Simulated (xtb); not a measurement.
**CH$_{3}$AsCuNS: geometry relaxation (part 1 of 3)**

The run: geometry relaxation of CH$_{3}$AsCuNS (Cu(AsH3)(NCS)), SMILES S=C=[N][Cu]<-[AsH3]. Method and program: GFN2-xTB (xtb 6.7.1).

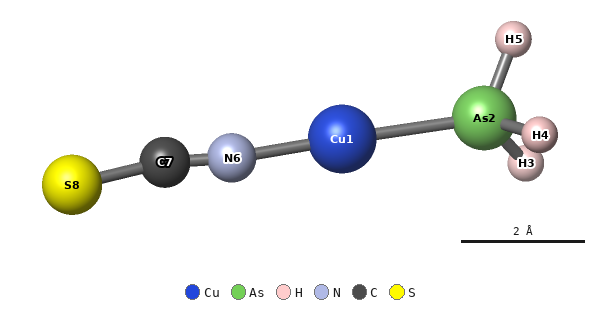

Fig. 1: The starting structure (ball-and-stick view, seen at a tilt; atoms are numbered from 1 in the order of the input). Sticks mark near contacts.

## The input (mol.xyz)
```
8
start
Cu     0.03869000    -0.00315000    -0.25839000
As     0.01072000    -0.03556000     2.12140000
H     -1.28192000     0.12219000     2.84030000
H      0.74469000     0.91052000     2.83263000
H      0.53548000    -1.13566000     2.80651000
N      0.01155000     0.03881000    -2.11148000
C     -0.00182000    -0.06744000    -3.20573000
S      0.04028000     0.13796000    -4.79881000
```

Launch command:
```bash
xtb mol.xyz --chrg 0 --gfn 2 --ohess loose > out.txt 2> xtb.err
```

## Log
```
* xtb version 6.7.1
   ID    Z sym.   atoms
    1   29 Cu     1
    2   33 As     2
    3    1 H      3-5
    4    7 N      6
    5    6 C      7
    6   16 S      8

           -------------------------------------------------
          |                Calculation Setup                |
           -------------------------------------------------

          program call               : xtb mol.xyz --chrg 0 --gfn 2 --ohess loose
          coordinate file            : mol.xyz
          omp threads                :                     1

           -------------------------------------------------
          |                 G F N 2 - x T B                 |
           -------------------------------------------------

      * Hamiltonian:
        H0-scaling (s, p, d)           1.850000    2.230000    2.230000
        zeta-weighting                 0.500000
      * Dispersion:
        s8                             2.700000
        a1                             0.520000
        a2                             5.000000
        s9                             5.000000
      * Repulsion:
        kExp                           1.500000    1.000000
        rExp                           1.000000
      * Coulomb:
        alpha                          2.000000
        third order                    shell-resolved
        anisotropic                    true
        a3                             3.000000
        a5                             4.000000
        cn-shift                       1.200000
        cn-exp                         4.000000
        max-rad                        5.000000

          ...................................................
          :                      SETUP                      :
          :.................................................:
          :  # basis functions                  41          :
          :  # atomic orbitals                  38          :
          :  # shells                           16          :
          :  # electrons                        34          :
          :  max. iterations                   250          :
          :  Hamiltonian                  GFN2-xTB          :
          :  restarted?                      false          :
          :  GBSA solvation                  false          :
          :  PC potential                    false          :
          :  electronic temp.          300.0000000     K    :
          :  accuracy                    1.0000000          :
          :  -> integral cutoff          0.2500000E+02      :
          :  -> integral neglect         0.1000000E-07      :
          :  -> SCF convergence          0.1000000E-05 Eh   :
          :  -> wf. convergence          0.1000000E-03 e    :
          :  Broyden damping             0.4000000          :
          :  net charge                          0          :
          :  unpaired electrons                  0          :
          ...................................................

 iter      E             dE          RMSdq      gap      omega  full diag
   1    -16.2159874 -0.162160E+02  0.108E+01    4.25       0.0  T
   2    -16.2736066 -0.576192E-01  0.526E+00    3.17       1.0  T
   3    -16.2723228  0.128379E-02  0.305E+00    2.94       1.0  T
   4    -16.2800867 -0.776381E-02  0.985E-01    2.59       1.0  T
   5    -16.2812217 -0.113503E-02  0.731E-01    2.67       1.0  T
   6    -16.2813077 -0.860240E-04  0.521E-01    2.73       1.0  T
   7    -16.2813104 -0.267674E-05  0.246E-01    2.73       1.0  T
   8    -16.2814702 -0.159847E-03  0.786E-02    2.78       1.0  T
   9    -16.2814729 -0.264483E-05  0.589E-02    2.75       1.0  T
  10    -16.2814824 -0.952016E-05  0.645E-03    2.76       5.5  T
  11    -16.2814824  0.110242E-07  0.448E-03    2.76       7.9  T
  12    -16.2814824 -0.423849E-07  0.811E-04    2.76      43.6  T
  13    -16.2814824  0.248118E-09  0.561E-04    2.76      63.0  T

   *** convergence criteria satisfied after 13 iterations ***

         #    Occupation            Energy/Eh            Energy/eV
      -------------------------------------------------------------
         1        2.0000           -0.7012088             -19.0809
       ...           ...                  ...                  ...
        11        2.0000           -0.3882079             -10.5637
        12        2.0000           -0.3881568             -10.5623
        13        2.0000           -0.3771296             -10.2622
        14        2.0000           -0.3714776             -10.1084
        15        2.0000           -0.3714740             -10.1083
        16        2.0000           -0.3334536              -9.0737
        17        2.0000           -0.3331884              -9.0665 (HOMO)
        18                         -0.2318618              -6.3093 (LUMO)
        19                         -0.2238338              -6.0908
        20                         -0.1705716              -4.6415
        21                         -0.1637791              -4.4567
        22                         -0.1378581              -3.7513
       ...                                ...                  ...
        38                          1.5850870              43.1324
      -------------------------------------------------------------
                  HL-Gap            0.1013266 Eh            2.7572 eV
             Fermi-level           -0.2825251 Eh           -7.6879 eV

 SCC (total)                   0 d,  0 h,  0 min,  0.015 sec
 SCC setup                      ...        0 min,  0.000 sec (  0.772%)
 Dispersion                     ...        0 min,  0.000 sec (  0.771%)
 classical contributions        ...        0 min,  0.000 sec (  0.131%)
 integral evaluation            ...        0 min,  0.002 sec ( 15.819%)
 iterations                     ...        0 min,  0.008 sec ( 53.724%)
 molecular gradient             ...        0 min,  0.004 sec ( 27.774%)
 printout                       ...        0 min,  0.000 sec (  0.926%)

         :::::::::::::::::::::::::::::::::::::::::::::::::::::
         ::                     SUMMARY                     ::
         :::::::::::::::::::::::::::::::::::::::::::::::::::::
         :: total energy             -16.073489025992 Eh    ::
         :: gradient norm              0.341698129033 Eh/a0 ::
         :: HOMO-LUMO gap              2.757236060859 eV    ::
         ::.................................................::
         :: SCC energy               -16.281510460522 Eh    ::
         :: -> isotropic ES            0.034655728316 Eh    ::
         :: -> anisotropic ES          0.003689963600 Eh    ::
         :: -> anisotropic XC         -0.002174914431 Eh    ::
         :: -> dispersion             -0.005160479737 Eh    ::
         :: repulsion energy           0.208021434529 Eh    ::
         :: add. restraining           0.000000000000 Eh    ::
         :: total charge               0.000000000000 e     ::
         :::::::::::::::::::::::::::::::::::::::::::::::::::::

      -----------------------------------------------------------
     |                   =====================                   |
     |                        A N C O P T                        |
     |                   =====================                   |
     |               Approximate Normal Coordinate               |
     |                Rational Function Optimizer                |
      -----------------------------------------------------------
      -----------------------------------------------------------
     |                   =====================                   |
     |                        A N C O P T                        |
     |                   =====================                   |
     |               Approximate Normal Coordinate               |
     |                Rational Function Optimizer                |
      -----------------------------------------------------------

          ...................................................
          :                      SETUP                      :
          :.................................................:
          :   optimization level             loose          :
          :   max. optcycles                   200          :
          :   ANC micro-cycles                  20          :
          :   degrees of freedom                18          :
          :.................................................:
          :   RF solver                   davidson          :
          :   write xtbopt.log                true          :
          :   linear?                        false          :
          :   energy convergence         0.5000000E-04 Eh   :
          :   grad. convergence          0.4000000E-02 Eh/α :
          :   maxmium RF displ.          1.0000000          :
          :   Hlow (freq-cutoff)         0.1000000E-01      :
          :   Hmax (freq-cutoff)         5.0000000          :
          :   S6 in model hess.         20.0000000          :
          ...................................................

generating ANC from exact Hessian ...
Using Lindh-Hessian (1995)
 Shifting diagonal of input Hessian by    1.0624716141887019E-002
 Lowest  eigenvalues of input Hessian
    0.010000    0.010384    0.000000    0.000000    0.000000    0.000000
    0.000000    0.000000    0.010916    0.011722    0.013631    0.015096
    0.023153    0.032933    0.040379    0.063526    0.098139    0.377108
 Highest eigenvalues
    0.463118    0.665661    0.690456    0.935530    1.182773    3.123254

........................................................................
.............................. CYCLE    1 ..............................
........................................................................

 iter      E             dE          RMSdq      gap      omega  full diag
   1    -16.2814824 -0.162815E+02  0.925E-05    2.76       0.0  T
   2    -16.2814824 -0.133795E-10  0.541E-05    2.76     653.1  T
   3    -16.2814824 -0.770584E-11  0.334E-05    2.76    1059.3  T
     SCC iter.                  ...        0 min,  0.003 sec
     gradient                   ...        0 min,  0.004 sec
 * total energy  :   -16.0734890 Eh     change       -0.7700258E-09 Eh
   gradient norm :     0.3416805 Eh/α   predicted     0.0000000E+00 (-100.00%)
   displ. norm   :     0.2146064 α      lambda       -0.4896116E-01
   maximum displ.:     0.1026491 α      in ANC's #18, #14, #9, ...

........................................................................
.............................. CYCLE    2 ..............................
........................................................................

 iter      E             dE          RMSdq      gap      omega  full diag
   1    -16.2228024 -0.162228E+02  0.203E+00    2.72       0.0  T
   2    -16.2279972 -0.519482E-02  0.128E+00    2.96       1.0  T
   3    -16.2342247 -0.622751E-02  0.441E-01    2.95       1.0  T
   4    -16.2341787  0.459886E-04  0.233E-01    3.01       1.0  T
   5    -16.2343586 -0.179835E-03  0.125E-01    3.01       1.0  T
   6    -16.2343799 -0.212931E-04  0.259E-02    3.02       1.4  T
   7    -16.2343807 -0.810323E-06  0.146E-02    3.02       2.4  T
   8    -16.2343809 -0.206522E-06  0.612E-03    3.02       5.8  T
   9    -16.2343809 -0.763229E-10  0.414E-03    3.02       8.5  T
  10    -16.2343809 -0.322267E-07  0.856E-04    3.02      41.3  T
  11    -16.2343809 -0.774886E-09  0.188E-04    3.02     187.6  T
     SCC iter.                  ...        0 min,  0.006 sec
     gradient                   ...        0 min,  0.004 sec
 * total energy  :   -16.0958621 Eh     change       -0.2237305E-01 Eh
   gradient norm :     0.0375496 Eh/α   predicted    -0.2560806E-01 (  14.46%)
   displ. norm   :     0.1405522 α      lambda       -0.2660291E-02
   maximum displ.:     0.0780588 α      in ANC's #9, #6, #7, ...

........................................................................
.............................. CYCLE    3 ..............................
........................................................................

 iter      E             dE          RMSdq      gap      omega  full diag
   1    -16.2396041 -0.162396E+02  0.495E-01    2.90       0.0  T
   2    -16.2396246 -0.205227E-04  0.273E-01    2.94       1.0  T
   3    -16.2395919  0.327536E-04  0.113E-01    2.97       1.0  T
   4    -16.2396318 -0.399030E-04  0.639E-02    2.97       1.0  T
   5    -16.2396364 -0.457059E-05  0.225E-02    2.97       1.6  T
   6    -16.2396371 -0.740031E-06  0.117E-02    2.97       3.0  T
   7    -16.2396372 -0.491891E-07  0.498E-03    2.97       7.1  T
   8    -16.2396372 -0.158848E-07  0.168E-03    2.97      21.1  T
   9    -16.2396372 -0.140257E-08  0.471E-04    2.97      75.0  T
  10    -16.2396372 -0.576037E-10  0.129E-04    2.97     273.6  T
     SCC iter.                  ...        0 min,  0.005 sec
     gradient                   ...        0 min,  0.004 sec
 * total energy  :   -16.0976053 Eh     change       -0.1743189E-02 Eh
   gradient norm :     0.0191394 Eh/α   predicted    -0.1356422E-02 ( -22.19%)
   displ. norm   :     0.1002565 α      lambda       -0.1194711E-02
   maximum displ.:     0.0502305 α      in ANC's #11, #12, #7, ...

........................................................................
.............................. CYCLE    4 ..............................
........................................................................

 iter      E             dE          RMSdq      gap      omega  full diag
   1    -16.2442864 -0.162443E+02  0.224E-01    2.99       0.0  T
   2    -16.2442949 -0.844213E-05  0.151E-01    3.01       1.0  T
   3    -16.2442693  0.255439E-04  0.970E-02    3.02       1.0  T
   4    -16.2443039 -0.346089E-04  0.337E-02    3.03       1.0  T
   5    -16.2443043 -0.410662E-06  0.165E-02    3.03       2.1  T
   6    -16.2443043  0.147117E-07  0.105E-02    3.03       3.4  T
   7    -16.2443045 -0.127504E-06  0.244E-03    3.02      14.5  T
   8    -16.2443045 -0.492219E-08  0.172E-03    3.02      20.6  T
   9    -16.2443045 -0.974154E-09  0.596E-04    3.03      59.4  T
  10    -16.2443045 -0.125709E-09  0.237E-04    3.02     149.1  T
     SCC iter.                  ...        0 min,  0.005 sec
     gradient                   ...        0 min,  0.004 sec
 * total energy  :   -16.0983496 Eh     change       -0.7443268E-03 Eh
   gradient norm :     0.0117017 Eh/α   predicted    -0.6033582E-03 ( -18.94%)
   displ. norm   :     0.1066450 α      lambda       -0.4491831E-03
   maximum displ.:     0.0508525 α      in ANC's #7, #11, #4, ...
```

Cost: the xtb run behind this (8 atoms in its input) needed 0.66 s (wall time) on one thread of Intel Xeon at 2.7 GHz. The host was shared with other jobs, which can slow a run.
